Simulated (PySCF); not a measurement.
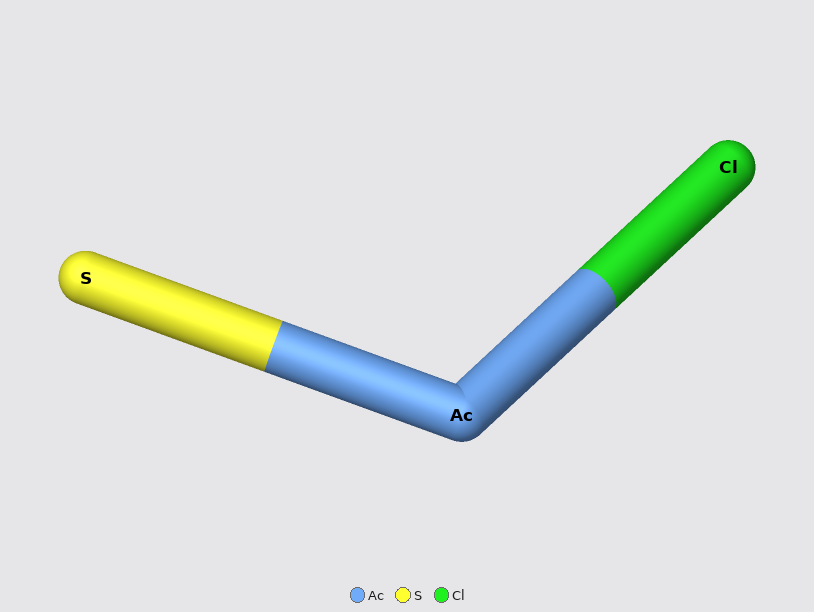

The species is neutral and a spin singlet. Computed geometry: B3LYP/RSC97/def2-SVP with core potentials optimisation. Method: RKS-based B3LYP, Ac Stuttgart RSC 1997 with ECP60, S def2-SVP, Cl def2-SVP; scalar-relativistic core potentials; density fitting (PySCF 2.14.0).

Computed properties:

The species is AcSCl.
- dipole moment: 8.86 D
- HOMO energy (Kohn–Sham orbital): −5.70 eV
- LUMO energy (Kohn–Sham orbital): −2.96 eV
- HOMO–LUMO gap: 2.75 eV
- mean static polarisability: 87.2 bohr³
- ideal-gas entropy at 298 K (rigid rotor, harmonic): 323.0 J/(mol K)
- harmonic zero-point energy: 4.7 kJ/mol

The search tried a few shapes and spins; others may lie lower.

Run time: the PySCF run behind this (3 atoms in its input) took 60 s of wall time on 4 threads (processor not recorded).
